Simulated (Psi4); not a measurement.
# Single-point calculation of SnH4S

- system: SnH4S (Sn(SH)H3), SMILES [H][Sn]([H])([H])[SH]
- method: MP2.5/def2-SV(P), RHF, core potentials def2 (Psi4 1.11)

The geometry comes from this level: GFN2-xTB.

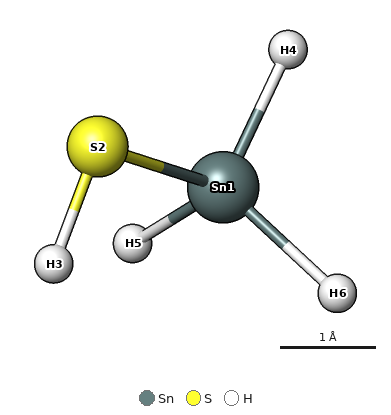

**Figure 1.** The input geometry (ball-and-stick view, seen at a tilt; atoms are numbered from 1 in the order of the input). Sticks mark near contacts. Bond lengths as drawn: H–S 1.32 Å, H–Sn 1.66 to 1.68 Å and S–Sn 2.39 Å.

**Results in brief**

- outcome: converged
- total energy: −613.295361 hartree
- SCF energy: −613.062052 hartree
- MP2 energy: −613.280824 hartree
- correlation energy: −0.233309 hartree
- basis functions: 52
- HOMO of the SCF reference: −10.05 eV
- LUMO of the SCF reference: 2.81 eV
- hardware: 1 thread of Intel Xeon (Sapphire Rapids), 64 GiB of memory available, shared host
- wall time: 3.9 s
- peak memory: 0.23 GiB

**Notes**

Settings chosen away from the usual ones: e_convergence set to 1e-11; df_basis_mp2 set to def2-svp-ri; r_convergence set to 0.0001.

**Input file (h4ssn.py)**
```python
import psi4

psi4.set_memory(1600000000)
psi4.set_num_threads(1)
psi4.set_output_file('psi4.out', False)

with open('h4ssn.xyz') as f:
    atoms = ''.join(f.readlines()[2:])
mol = psi4.geometry('0 1\n' + atoms + '')

psi4.set_options({
    'reference': 'rhf',
    'num_frozen_docc': 9,
    'mp_type': 'conv',
    'e_convergence': 1e-11,
    'df_basis_mp2': 'def2-svp-ri',
    'r_convergence': 0.0001,
})

e, wfn = psi4.energy('mp2.5/def2-SV(P)', return_wfn=True)
print(f'mp2.5/def2-SV(P) energy: {e:.10f} Eh')
```

**File h4ssn.xyz**
```
6
H4SSn
Sn     0.200320    -0.012540    -0.547580
S      0.253630     0.008640     1.840730
H     -1.059420     0.065470     1.998090
H      1.781600    -0.013620    -1.062170
H     -0.593590     1.340570    -1.129870
H     -0.582540    -1.388520    -1.099190
```

Run as:
```bash
python h4ssn.py
```

**The program's output**
```
Psi4 1.11 release

   => Loading Basis Set <=

    Name: DEF2-SV(P)
    Role: ORBITAL
    Keyword: BASIS

    !!!  WARNING: ECP capability is in beta. Please check occupations closely.  !!!

         ---------------------------------------------------------
                                   SCF
                              RHF Reference
                        1 Threads,   1525 MiB Core
         ---------------------------------------------------------

  ==> Geometry <==

    Molecular point group: c1
    Full point group: C1

    Geometry (in Angstrom), charge = 0, multiplicity = 1:

       Center              X                  Y                   Z               Mass
    ------------   -----------------  -----------------  -----------------  -----------------
         SN          -0.002818237288    -0.004692914275    -0.495578293420   119.902201630000
         S            0.050491762712     0.016487085725     1.892731706580    31.972071174400
         H           -1.262558237288     0.073317085725     2.050091706580     1.007825032230
         H            1.578461762712    -0.005772914275    -1.010168293420     1.007825032230
         H           -0.796728237288     1.348417085725    -1.077868293420     1.007825032230
         H           -0.785678237288    -1.380672914275    -1.047188293420     1.007825032230

  Running in c1 symmetry.

  Rotational constants: A =      1.82933  B =      0.10855  C =      0.10737 [cm^-1]
  Rotational constants: A =  54842.07156  B =   3254.28120  C =   3218.88490 [MHz]
  Nuclear repulsion =  117.999332221613912

  Charge       = 0
  Multiplicity = 1
  Electrons    = 42
  Nalpha       = 21
  Nbeta        = 21

  ==> Algorithm <==

  SCF Algorithm Type is PK.
  DIIS enabled.
  MOM disabled.
  Fractional occupation disabled.
  Guess Type is SAD.
  Energy threshold   = 1.00e-11
  Density threshold  = 1.00e-08
  Integral threshold = 1.00e-12

  ==> Primary Basis <==

  Basis Set: DEF2-SV(P)
    Blend: DEF2-SV(P)
    Number of shells: 26
    Number of basis functions: 52
    Number of Cartesian functions: 55
    Spherical Harmonics?: true
    Max angular momentum: 2

  Core potential: DEF2-SV(P)
    Number of shells: 4
    Number of ECP primitives: 18
    Number of ECP core electrons: 28
    Max angular momentum: 3

  ==> Integral Setup <==

  Using in-core PK algorithm.
   Calculation information:
      Number of atoms:                   6
      Number of AO shells:              26
      Number of primitives:             57
      Number of atomic orbitals:        55
      Number of basis functions:        52

      Integral cutoff                 1.00e-12
      Number of threads:                 1

  Performing in-core PK
  Using 1900262 doubles for integral storage.
  We computed 60725 shell quartets total.
  Whereas there are 61776 unique shell quartets.

  ==> DiskJK: Disk-Based J/K Matrices <==

    J tasked:                  Yes
    K tasked:                  Yes
    wK tasked:                  No
    Memory [MiB]:             1144
    Schwarz Cutoff:          1E-12

  Minimum eigenvalue in the overlap matrix is 1.6492455412E-02.
  Reciprocal condition number of the overlap matrix is 4.0877345894E-03.
    Using symmetric orthogonalization.

  ==> Pre-Iterations <==

  SCF Guess: Superposition of Atomic Densities via on-the-fly atomic UHF (no occupation information).

   -------------------------
    Irrep   Nso     Nmo
   -------------------------
     A         52      52
   -------------------------
    Total      52      52
   -------------------------

  ==> Iterations <==

                        Total Energy        Delta E     RMS |[F,P]|

   @RHF iter SAD:  -611.30508531508610   -6.11305e+02   0.00000e+00
   @RHF iter   1:  -613.02982330855980   -1.72474e+00   4.13871e-03 DIIS/ADIIS
   @RHF iter   2:  -613.05903094135772   -2.92076e-02   1.28301e-03 DIIS/ADIIS
   @RHF iter   3:  -613.06172250455131   -2.69156e-03   2.76613e-04 DIIS/ADIIS
   @RHF iter   4:  -613.06203154120942   -3.09037e-04   7.17445e-05 DIIS
   @RHF iter   5:  -613.06205093829442   -1.93971e-05   1.73979e-05 DIIS
   @RHF iter   6:  -613.06205208770098   -1.14941e-06   4.23091e-06 DIIS
   @RHF iter   7:  -613.06205216884609   -8.11451e-08   1.03622e-06 DIIS
   @RHF iter   8:  -613.06205217427805   -5.43196e-09   2.42402e-07 DIIS
   @RHF iter   9:  -613.06205217458523   -3.07182e-10   4.85064e-08 DIIS
   @RHF iter  10:  -613.06205217459888   -1.36424e-11   1.05381e-08 DIIS
   @RHF iter  11:  -613.06205217459933   -4.54747e-13   2.62807e-09 DIIS
  Energy and wave function converged.

  ==> Post-Iterations <==

    Orbital Energies [Eh]
    ---------------------

    Doubly Occupied:

       1A    -91.908441     2A     -8.946346     3A     -6.634157
       4A     -6.632682     5A     -6.630347     6A     -5.882103
       7A     -4.072730     8A     -4.070765     9A     -4.070175
      10A     -1.342797    11A     -1.341053    12A     -1.340820
      13A     -1.333836    14A     -1.333699    15A     -0.951470
      16A     -0.680976    17A     -0.541686    18A     -0.468665
      19A     -0.460772    20A     -0.420296    21A     -0.369159

    Virtual:

      22A      0.103119    23A      0.145838    24A      0.156804
      25A      0.171777    26A      0.184974    27A      0.300811
      28A      0.340687    29A      0.340858    30A      0.371465
      31A      0.443459    32A      0.468119    33A      0.552092
      34A      0.583767    35A      0.590330    36A      0.663092
      37A      0.681776    38A      0.840435    39A      0.895107
      40A      0.937034    41A      0.939394    42A      1.015784
      43A      1.032960    44A      1.034303    45A      1.075223
      46A      1.097320    47A      1.321311    48A      1.363843
      49A     15.124810    50A     15.151934    51A     15.443513
      52A     52.241427

    Final Occupation by Irrep:
              A
    DOCC [    21 ]
    NA   [    21 ]
    NB   [    21 ]

  @RHF Final Energy:  -613.06205217459933

   => Energetics <=

    Nuclear Repulsion Energy =            117.9993322216139120
    One-Electron Energy =               -1163.2568172818957919
    Two-Electron Energy =                 432.1954328856825214
    Total Energy =                       -613.0620521745993301

Computation Completed

Properties will be evaluated at   0.000000,   0.000000,   0.000000 [a0]

Properties computed using the SCF density matrix

 Multipole Moments:

 ------------------------------------------------------------------------------------
     Multipole            Electronic (a.u.)      Nuclear  (a.u.)        Total (a.u.)
 ------------------------------------------------------------------------------------

 L = 1.  Multiply by 2.5417464519 to convert [e a0] to [Debye]
 Dipole X            :          0.6126594           -0.9838594           -0.3711999
 Dipole Y            :         -0.3527271            0.3700794            0.0173523
 Dipole Z            :        -35.1135923           34.5741489           -0.5394434
 Magnitude           :                                                    0.6550494

 ------------------------------------------------------------------------------------

	total time  =          1 seconds =       0.02 minutes
 MINTS: Wrapper to libmints.

   Calculation information:
      Number of threads:                 1
      Number of atoms:                   6
      Number of AO shells:              26
      Number of SO shells:              26
      Number of primitives:             57
      Number of atomic orbitals:        55
      Number of basis functions:        52

      Number of irreps:                  1
      Integral cutoff                 1.00e-12
      Number of functions per irrep: [  52 ]

 OEINTS: Overlap, kinetic, potential, dipole, and quadrupole integrals
         stored in file 35.

      Computing two-electron integrals...done
      Computed 854217 non-zero two-electron integrals.
        Stored in file 33.

  Module OCC Options:
  ----------------------------------------------------------------------------
  ACTIVE                        => (empty)
  BASIS_RELATIVISTIC            => (empty)
  BENCH                         => (empty)
  CACHELEVEL                    => (empty)
  CCL_ENERGY                    => (empty)
  CC_MAXITER                    => (empty)
  CC_TYPE                       => (empty)
  CEPA_OS_SCALE                 => (empty)
  CEPA_SOS_SCALE                => (empty)
  CEPA_SS_SCALE                 => (empty)
  CEPA_TYPE                     => (empty)
  CI_TYPE                       => (empty)
  CUBEPROP_BASIS_FUNCTIONS      => (empty)
  CUBEPROP_FILEPATH             => (empty)
  CUBEPROP_ISOCONTOUR_THRESHOLD => (empty)
  CUBEPROP_ORBITALS             => (empty)
  CUBEPROP_TASKS                => (empty)
  CUBIC_BASIS_TOLERANCE         => (empty)
  CUBIC_BLOCK_MAX_POINTS        => (empty)
  CUBIC_GRID_OVERAGE            => (empty)
  CUBIC_GRID_SPACING            => (empty)
  CUTOFF                        => (empty)
  DDX                           => (empty)
  DEBUG                         => (empty)
  DERTYPE                       => (empty)
  DF_BASIS_CC                   => (empty)
  DIE_IF_NOT_CONVERGED          => (empty)
  DIIS_MAX_VECS                 => (empty)
  DIIS_MIN_VECS                 => (empty)
  DKH_ORDER                     => (empty)
  DOCC                          => (empty)
  DO_DIIS                       => (empty)
  DO_LEVEL_SHIFT                => (empty)
  DO_SCS                        => (empty)
  DO_SOS                        => (empty)
  E3_SCALE                      => (empty)
  EA_POLES                      => (empty)
  EKT_EA                        => (empty)
  EKT_IP                        => (empty)
  EP_EA_POLES                   => (empty)
  EP_IP_POLES                   => (empty)
  EP_MAXITER                    => (empty)
  EXTERNAL_POTENTIAL_SYMMETRY   => (empty)
  E_CONVERGENCE                 => 1e-11           !
  FREEZE_CORE                   => (empty)
  FREEZE_CORE_POLICY            => (empty)
  FROZEN_DOCC                   => (empty)
  FROZEN_UOCC                   => (empty)
  INTEGRAL_PACKAGE              => (empty)
  IP_POLES                      => (empty)
  LEVEL_SHIFT                   => (empty)
  LITERAL_CFOUR                 => (empty)
  LS_THC_BASIS_TOLERANCE        => (empty)
  LS_THC_DF                     => (empty)
  LS_THC_PRUNING_SCHEME         => (empty)
  LS_THC_RADIAL_POINTS          => (empty)
  LS_THC_SPHERICAL_POINTS       => (empty)
  LS_THC_S_EPSILON              => (empty)
  LS_THC_WEIGHTS_TOLERANCE      => (empty)
  MAT_NUM_COLUMN_PRINT          => (empty)
  MAX_MOGRAD_CONVERGENCE        => (empty)
  MAX_RADIAL_MOMENT             => (empty)
  MBIS_D_CONVERGENCE            => (empty)
  MBIS_MAXITER                  => (empty)
  MBIS_PRUNING_SCHEME           => (empty)
  MBIS_RADIAL_POINTS            => (empty)
  MBIS_SPHERICAL_POINTS         => (empty)
  MOGRAD_DAMPING                => (empty)
  MOLDEN_WITH_VIRTUAL           => (empty)
  MO_MAXITER                    => (empty)
  MO_READ                       => (empty)
  MO_STEP_MAX                   => (empty)
  MO_WRITE                      => (empty)
  MP2_OS_SCALE                  => (empty)
  MP2_SOS_SCALE                 => (empty)
  MP2_SOS_SCALE2                => (empty)
  MP2_SS_SCALE                  => (empty)
  MP2_TYPE                      => (empty)
  MP_TYPE                       => CONV            !
  NAT_ORBS                      => (empty)
  NUM_FROZEN_DOCC               => 9               !
  NUM_FROZEN_UOCC               => (empty)
  NUM_GPUS                      => (empty)
  OCC_ORBS_PRINT                => (empty)
  OEPROP                        => (empty)
  OPT_METHOD                    => (empty)
  ORBITAL_OPTIMIZER_PACKAGE     => (empty)
  ORB_OPT                       => FALSE           !
  ORB_RESP_SOLVER               => (empty)
  ORTH_TYPE                     => (empty)
  OS_SCALE                      => (empty)
  PARENT_SYMMETRY               => (empty)
  PCG_BETA_TYPE                 => (empty)
  PCG_CONVERGENCE               => (empty)
  PCG_MAXITER                   => (empty)
  PCM                           => (empty)
  PE                            => (empty)
  PRINT                         => (empty)
  PRINT_NOONS                   => (empty)
  PROPERTIES                    => (empty)
  PROPERTIES_ORIGIN             => (empty)
  PUREAM                        => (empty)
  QC_MODULE                     => (empty)
  RAS1                          => (empty)
  RAS2                          => (empty)
  RAS3                          => (empty)
  RAS4                          => (empty)
  RELATIVISTIC                  => (empty)
  RELAXED                       => (empty)
  REMP_A                        => (empty)
  RESTRICTED_DOCC               => (empty)
  RESTRICTED_UOCC               => (empty)
  RMS_MOGRAD_CONVERGENCE        => (empty)
  R_CONVERGENCE                 => 0.0001          !
  SCF_TYPE                      => (empty)
  SCREENING                     => (empty)
  SCS_TYPE                      => (empty)
  SOCC                          => (empty)
  SOS_TYPE                      => (empty)
  SPIN_SCALE_TYPE               => NONE            !
  SS_SCALE                      => (empty)
  SYMMETRIZE                    => (empty)
  TPDM_ABCD_TYPE                => (empty)
  WFN                           => (empty)
  WFN_TYPE                      => OMP2.5          !
  WRITER_FILE_LABEL             => (empty)
  ZORA_BASIS_TOLERANCE          => (empty)
  ZORA_NR_DEBUG                 => (empty)
  ZORA_PRUNING_SCHEME           => (empty)
  ZORA_RADIAL_POINTS            => (empty)
  ZORA_SPHERICAL_POINTS         => (empty)

 ==============================================================================
 ==============================================================================
 ==============================================================================

                             MP2.5

 ==============================================================================
 ==============================================================================
 ==============================================================================

	MO spaces per irreps...

	IRREP   FC    OCC   VIR  FV
	==============================
	   A     9    12    31    0
	==============================

	Computing MP2 energy using SCF MOs (Canonical MP2)...
	==============================================================================
	Nuclear Repulsion Energy (a.u.)    :   117.99933222161391
	SCF Energy (a.u.)                  :  -613.06205217459933
	REF Energy (a.u.)                  :  -613.06205217459933
	Alpha-Alpha Contribution (a.u.)    :    -0.02539034457117
	Alpha-Beta Contribution (a.u.)     :    -0.16799138611464
	Beta-Beta Contribution (a.u.)      :    -0.02539034457117
	Scaled_SS Correlation Energy (a.u.):    -0.01692689638078
	Scaled_OS Correlation Energy (a.u.):    -0.20158966333757
	SCS-MP2 Total Energy (a.u.)        :  -613.28056873431763
	SOS-MP2 Total Energy (a.u.)        :  -613.28044097654833
	SCSN-MP2 Total Energy (a.u.)       :  -613.15142618748973
	SCS-MP2-VDW Total Energy (a.u.)    :  -613.30247149339721
	SOS-PI-MP2 Total Energy (a.u.)     :  -613.29724011515987
	MP2 Correlation Energy (a.u.)      :    -0.21877207525698
	MP2 Total Energy (a.u.)            :  -613.28082424985632
	==============================================================================

	Computing MP2.5 energy using SCF MOs (Canonical MP2.5)...
	==============================================================================
	Nuclear Repulsion Energy (a.u.)    :   117.99933222161391
	SCF Energy (a.u.)                  :  -613.06205217459933
	REF Energy (a.u.)                  :  -613.06205217459933
	Alpha-Alpha Contribution (a.u.)    :    -0.02564588423777
	Alpha-Beta Contribution (a.u.)     :    -0.18201744026140
	Beta-Beta Contribution (a.u.)      :    -0.02564588423777
	0.5 Energy Correction (a.u.)       :    -0.01453713347996
	MP2.5 Correlation Energy (a.u.)    :    -0.23330920873694
	MP2.5 Total Energy (a.u.)          :  -613.29536138333629
	==============================================================================

	total time  =          0 seconds =       0.00 minutes
```

**Standard output**
```
mp2.5/def2-SV(P) energy: -613.2953613833 Eh
```

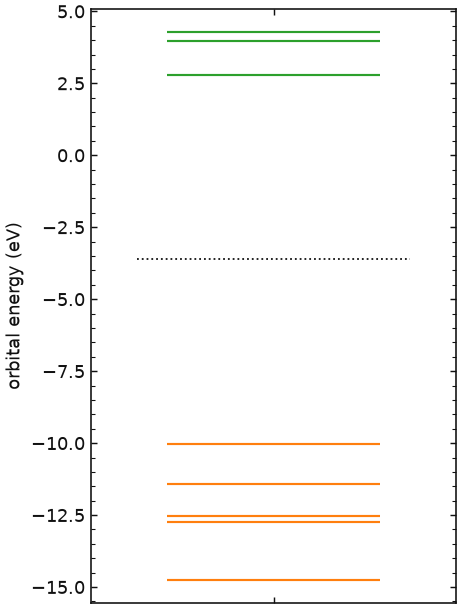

**Figure 2.** Orbital energies near the frontier (SCF reference); the dotted line parts filled from empty levels, and levels within 0.02 eV of each other stand side by side. Highest filled −10.05 eV, lowest empty 2.81 eV, 12.86 eV apart.
